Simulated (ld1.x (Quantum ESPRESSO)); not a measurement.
# Potentials for Mg that differ in a few settings

Aim: generate and test one potential in full, then change a few of its settings and see what happens to hardness, ghosts and transferability.

Method: ld1.x (Quantum ESPRESSO) 7.5, PW91, non-relativistic.

1 further run of the same task is left out (set aside as unsound or not needed).

## (1) The design

The settings as typed:

```json
{
  "element": "magnesium (Mg, Z = 12)",
  "type": "norm-conserving Troullier–Martins (Kleinman–Bylander form)",
  "frozen core": "[Ne]",
  "valence charge": "2",
  "reference configuration": "3s2 3p0",
  "partial waves": "3p (bound, empty): rc 2.30 bohr; 3d channel at -0.1 Ry: rc 2.60 bohr; 3s (bound): rc 2.75 bohr",
  "local potential": "the s channel",
  "core correction": "not asked for"
}
```

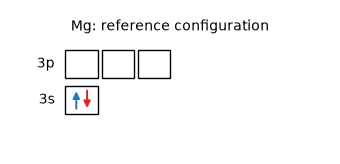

The outer shells as boxes. The arrows follow Hund's rule for the drawing; the calculation itself is spin-unpolarised.

The nodes and maxima of the atom's own shells, from an earlier all-electron run, set the scale for the radii.

All-electron outer shells of the reference configuration (PW91, non-relativistic, ld1.x):

```
shell  level (eV)  outermost node (bohr)  outermost maximum (bohr)
   2s      -79.61                   0.18                      0.55
   2p      -46.80                      –                      0.48
   3s       -4.73                   0.90                      2.56
   3p       -1.38                   0.96                      3.46
```

## (2) Generation of the first potential

Input file Mg.in:

```
 &input
   title='Mg', zed=12., rel=0, dft='PW91', iswitch=3,
   config='[Ne] 3s2 3p0 3d-2',
   nld=3, rlderiv=3.00, eminld=-2.0, emaxld=5.0, deld=0.02
 /
 &inputp
   pseudotype=2, tm=.true., lloc=0,
   nlcc=.false.,
   file_pseudopw='Mg.UPF', file_wfcaegen='ae.wfc', file_wfcncgen='nc.wfc', file_beta='beta', file_chi='chi'
 /
3
3P  2  1   0.00   0.00  2.30  2.30  0.0
3D  3  2  -2.00  -0.10  2.60  2.60  0.0
3S  1  0   2.00   0.00  2.75  2.75  0.0
 &test
   configts(1)='3s2 3p0'
 /
```

Command:

```sh
$ ld1.x < Mg.in > Mg.out
```

What the program wrote to Mg.out (without the banner and most projector matrices):

```text
     Program LD1 v.7.5
     --------------------------- All-electron run ----------------------------

     Mg

     atomic number is 12.00
     dft =PW91   lsd =0 sic =0 latt =0  beta=0.20 tr2=1.0E-14
     Exchange-correlation= PW91
                           (   1   4   2   2   0   0   0)
     mesh =1129 r(mesh) = 100.99726 a.u. xmin = -7.00 dx = 0.01250
     1 Ry =  13.60569312 eV

     n l     nl                  e(Ry)          e(Ha)          e(eV)
     1 0     1S 1( 2.00)       -92.4503       -46.2251     -1257.8504
     2 0     2S 1( 2.00)        -5.8514        -2.9257       -79.6122
     2 1     2P 1( 6.00)        -3.4394        -1.7197       -46.7948
     3 0     3S 1( 2.00)        -0.3477        -0.1739        -4.7308
     3 1     3P 1( 0.00)        -0.1012        -0.0506        -1.3766

     final scf error:  6.8E-15 reached in  28 iterations

     Etot =    -400.120841 Ry,    -200.060420 Ha,   -5443.921370 eV

     Ekin =     399.378687 Ry,     199.689344 Ha,    5433.823859 eV
     Encl =    -958.356922 Ry,    -479.178461 Ha,  -13039.110180 eV
     Eh   =     191.689431 Ry,      95.844715 Ha,    2608.067571 eV
     Exc  =     -32.832037 Ry,     -16.416019 Ha,    -446.702621 eV

     normalization and overlap integrals

     s(1S/1S) =  1.000000  <r> =   0.1309  <r2> =    0.0231  r(max) =   0.0854
     s(2S/2S) =  1.000000  <r> =   0.6990  <r2> =    0.5886  r(max) =   0.5502
     s(2P/2P) =  1.000000  <r> =   0.6893  <r2> =    0.6109  r(max) =   0.4796
     s(3S/3S) =  1.000000  <r> =   3.1537  <r2> =   11.6907  r(max) =   2.5602
     s(3P/3P) =  1.000000  <r> =   4.6166  <r2> =   25.6940  r(max) =   3.4559

     ------------------------ End of All-electron run ------------------------

     --------------------- Generating NC pseudopotential ---------------------

      Generating local pot.: lloc=0, matching radius rcloc =   2.7500

      Wfc   3P  rcut= 2.317  Using Troullier-Martins method

      Wfc   3D  rcut= 2.625  Using Troullier-Martins method

     ------------------- End of pseudopotential generation -------------------

     [... the all-electron block is printed once more ...]


     Computing logarithmic derivative in   2.99326
     Message from routine run_pseudo:
     Warning: convergence not achieved
     Computing logarithmic derivative in   2.99326
     Computing the partial wave expansion
       no projector for channel:   0
     R is outside the sphere for l=    1 j= 0.00
     R is outside the sphere for l=    2 j= 0.00

     ---------------------- Testing the pseudopotential ----------------------

     Mg

     atomic number is 12.00   valence charge is  2.00
     dft =PW91   lsd =0 sic =0 latt =0  beta=0.20 tr2=1.0E-14
     mesh =1129 r(mesh) = 100.99726 xmin = -7.00 dx = 0.01250

     n l     nl             e AE (Ry)        e PS (Ry)    De AE-PS (Ry)
     1 0     3S   1( 2.00)       -0.34771       -0.34771        0.00000
     2 1     3P   1( 0.00)       -0.10118       -0.10118       -0.00000

     eps = 7.4E-13  iter =201

     Etot =    -400.120841 Ry,    -200.060420 Ha,   -5443.921370 eV
     Etotps =    -1.656955 Ry,      -0.828478 Ha,     -22.544023 eV

     Ekin =       0.448119 Ry,       0.224059 Ha,       6.096967 eV
     Encl =      -2.609889 Ry,      -1.304945 Ha,     -35.509353 eV
     Ehrt =       1.148298 Ry,       0.574149 Ha,      15.623385 eV
     Ecxc =      -0.643482 Ry,      -0.321741 Ha,      -8.755022 eV

     ---------------------- End of pseudopotential test ----------------------
```

It took 2.1 s on 1 thread, shared host. This counts the later configuration tests of the new file too.

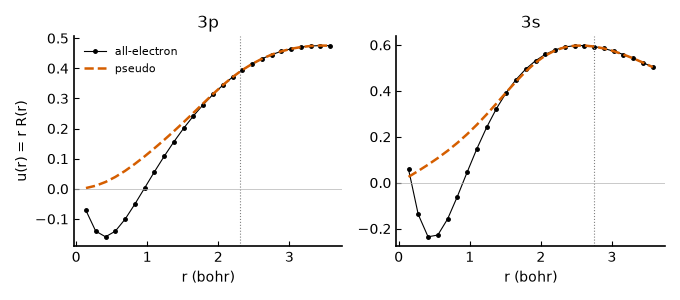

All-electron and pseudo partial waves (3p, 3s), with the matching radii dotted. The curves join 26 sampled radii.

## (3) Configuration tests

Input file Mg.test.in:

```
 &input
   title='Mg', zed=12., rel=0, dft='PW91', iswitch=2,
   config='[Ne] 3s2 3p0 3d-2'
 /
 &test
   file_pseudo='Mg.UPF', nconf=6,
   configts(1)='3s2 3p0',
   configts(2)='3s1 3p0',
   configts(3)='3s1.5 3p0',
   configts(4)='3s1 3p1',
   configts(5)='3s0 3p1',
   configts(6)='3s0 3p2'
 /
```

Command:

```sh
$ ld1.x < Mg.test.in > Mg.test.out
```

Mg.test.out, the pseudopotential blocks, each with the warnings that came before it:

```text
     Warning: convergence not achieved
     ---------------------- Testing the pseudopotential ----------------------

     Mg

     atomic number is 12.00   valence charge is  2.00
     dft =PW91   lsd =0 sic =0 latt =0  beta=0.20 tr2=1.0E-14
     mesh =1129 r(mesh) = 100.99726 xmin = -7.00 dx = 0.01250

     n l     nl             e AE (Ry)        e PS (Ry)    De AE-PS (Ry)
     1 0     3S   1( 2.00)       -0.34771       -0.34771        0.00000
     2 1     3P   1( 0.00)       -0.10118       -0.10118       -0.00000

     eps = 1.0E-12  iter =201

     Etot =    -400.120841 Ry,    -200.060420 Ha,   -5443.921370 eV
     Etotps =    -1.656955 Ry,      -0.828478 Ha,     -22.544023 eV

     Ekin =       0.448119 Ry,       0.224059 Ha,       6.096967 eV
     Encl =      -2.609889 Ry,      -1.304945 Ha,     -35.509353 eV
     Ehrt =       1.148298 Ry,       0.574149 Ha,      15.623385 eV
     Ecxc =      -0.643482 Ry,      -0.321741 Ha,      -8.755022 eV

     ---------------------- End of pseudopotential test ----------------------

     Warning: convergence not achieved
     ---------------------- Testing the pseudopotential ----------------------

     Mg

     [...]
     n l     nl             e AE (Ry)        e PS (Ry)    De AE-PS (Ry)
     1 0     3S   1( 1.00)       -0.83675       -0.83479       -0.00195
     2 1     3P   1( 0.00)       -0.52140       -0.52275        0.00135

     eps = 5.5E-12  iter =201

     Etot =    -399.534239 Ry,    -199.767120 Ha,   -5435.940252 eV
     Etotps =    -1.070861 Ry,      -0.535431 Ha,     -14.569808 eV
     dEtot_ae =       0.586601 Ry
     dEtot_ps =       0.586094 Ry,   Delta E=       0.000507 Ry

     [...]
     ---------------------- End of pseudopotential test ----------------------

     Warning: convergence not achieved
     ---------------------- Testing the pseudopotential ----------------------

     Mg

     [...]
     n l     nl             e AE (Ry)        e PS (Ry)    De AE-PS (Ry)
     1 0     3S   1( 1.50)       -0.58378       -0.58347       -0.00030
     2 1     3P   1( 0.00)       -0.30066       -0.30106        0.00040

     eps = 3.2E-12  iter =201

     Etot =    -399.888840 Ry,    -199.944420 Ha,   -5440.764836 eV
     Etotps =    -1.425009 Ry,      -0.712505 Ha,     -19.388240 eV
     dEtot_ae =       0.232001 Ry
     dEtot_ps =       0.231946 Ry,   Delta E=       0.000055 Ry

     [...]
     ---------------------- End of pseudopotential test ----------------------

     Warning: convergence not achieved
     ---------------------- Testing the pseudopotential ----------------------

     Mg

     [...]
     n l     nl             e AE (Ry)        e PS (Ry)    De AE-PS (Ry)
     1 0     3S   1( 1.00)       -0.41768       -0.41600       -0.00168
     2 1     3P   1( 1.00)       -0.15403       -0.15392       -0.00011

     eps = 2.1E-12  iter =201

     Etot =    -399.865232 Ry,    -199.932616 Ha,   -5440.443631 eV
     Etotps =    -1.401971 Ry,      -0.700986 Ha,     -19.074790 eV
     dEtot_ae =       0.255609 Ry
     dEtot_ps =       0.254984 Ry,   Delta E=       0.000625 Ry

     [...]
     ---------------------- End of pseudopotential test ----------------------

     ---------------------- Testing the pseudopotential ----------------------

     Mg

     [...]
     n l     nl             e AE (Ry)        e PS (Ry)    De AE-PS (Ry)
     1 0     3S   1( 0.00)       -0.89505       -0.87935       -0.01570  !
     2 1     3P   1( 1.00)       -0.57468       -0.56918       -0.00550  !

     eps = 6.5E-16  iter = 13

     Etot =    -399.216025 Ry,    -199.608013 Ha,   -5431.610728 eV
     Etotps =    -0.759150 Ry,      -0.379575 Ha,     -10.328762 eV
     dEtot_ae =       0.904815 Ry
     dEtot_ps =       0.897805 Ry,   Delta E=       0.007010 Ry

     [...]
     ---------------------- End of pseudopotential test ----------------------

     ---------------------- Testing the pseudopotential ----------------------

     Mg

     [...]
     n l     nl             e AE (Ry)        e PS (Ry)    De AE-PS (Ry)
     1 0     3S   1( 0.00)       -0.47283       -0.46623       -0.00660  !
     2 1     3P   1( 2.00)       -0.19692       -0.19583       -0.00110

     eps = 8.0E-15  iter = 12

     Etot =    -399.595327 Ry,    -199.797664 Ha,   -5436.771394 eV
     Etotps =    -1.135468 Ry,      -0.567734 Ha,     -15.448833 eV
     dEtot_ae =       0.525514 Ry
     dEtot_ps =       0.521487 Ry,   Delta E=       0.004027 Ry

     [...]
     ---------------------- End of pseudopotential test ----------------------
```

The tests as a table, with energies relative to 3s2 3p0. A star marks tests that logged a warning.

| valence configuration | charge | ΔE all-electron (eV) | error AE − PS (meV) |
| --- | --- | --- | --- |
| 3s1 3p0 * | +1 | 7.981 | +6.9 |
| 3s1.5 3p0 * | +0.5 | 3.157 | +0.7 |
| 3s1 3p1 * | 0 | 3.478 | +8.5 |
| 3s0 3p1 | +1 | 12.311 | +95 |
| 3s0 3p2 | 0 | 7.150 | +55 |

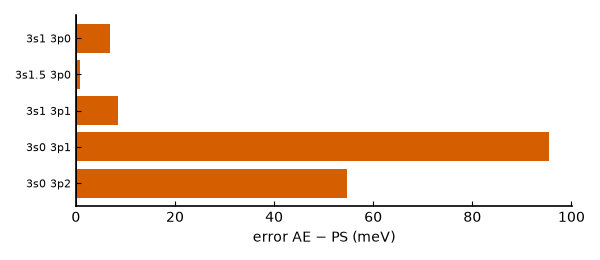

Error of the potential in each test configuration.

## (4) Scattering by logarithmic derivatives

Taken from the files of the generation run. The phase is arctan(r·u′/u) with u = r·R, unwrapped, with energies in Ry. A pole is an energy at which the radial function vanishes at the test radius. The pseudo phase is shifted by a multiple of π to meet the all-electron one at the reference energy. Levels narrower than the energy grid can be missing from the poles. The last column is the largest difference on the grid between −1 and +1 Ry.

```tsv
channel	radius (bohr)	reference (Ry)	poles AE	poles PS	window around the reference with phases within 0.05 rad (Ry)	largest difference near zero (rad)
s	2.99	-0.35	0.74	0.69, 4.38	below 1.5	0.017
p	2.99	-0.10	1.40	0.95, 3.41	below 0.4	0.109
d	2.99	-0.10	2.04	2.02	below 3.6	0.010
```

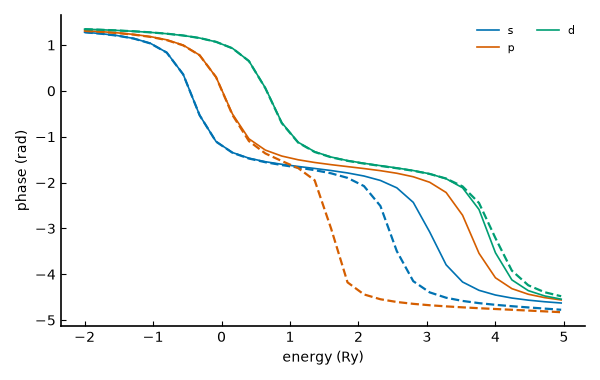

All-electron (solid) and pseudo (dashed) phases against energy.

## (5) Cutoff and ghost test in a Bessel basis

This step uses the generator's waves and projectors in a separate script. Basis: spherical Bessel functions vanishing at 20 bohr, q² up to the cutoff; potential fixed at the reference.

All-electron valence levels (Ry): 3p -0.1012, 3s -0.3477. The lowest levels of each channel (Ry) by cutoff; the last column sums, over occupied levels, occupation times the distance from the level at 400 Ry. A positive value at high cutoff is not a bound level.

```tsv
cutoff (Ry)	p #1	d #1	s #1	f #1	Σ f·Δε (mRy)
6	-0.1009	0.0546	-0.3455	0.1138	4.5
8	-0.1010	0.0545	-0.3468	0.1138	1.7
10	-0.1010	0.0545	-0.3469	0.1138	1.7
12	-0.1010	0.0544	-0.3471	0.1138	1.2
15	-0.1011	0.0544	-0.3474	0.1138	0.6
18	-0.1011	0.0544	-0.3477	0.1138	0.1
21	-0.1012	0.0544	-0.3477	0.1138	0.1
400	-0.1012	0.0544	-0.3477	0.1138	0.0
```

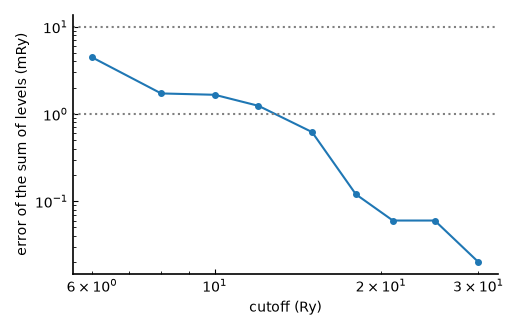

Occupation-weighted error of the valence levels against the cutoff; the dotted lines mark 10 and 1 mRy.

The sum stays within 10 mRy from 6 Ry or less and within 1 mRy from 15 Ry. The sum leaves out empty levels, which can need more. Ghost test: no level below the all-electron spectrum of its channel (p, d, s, f tested).

[end of part 1 of 2]
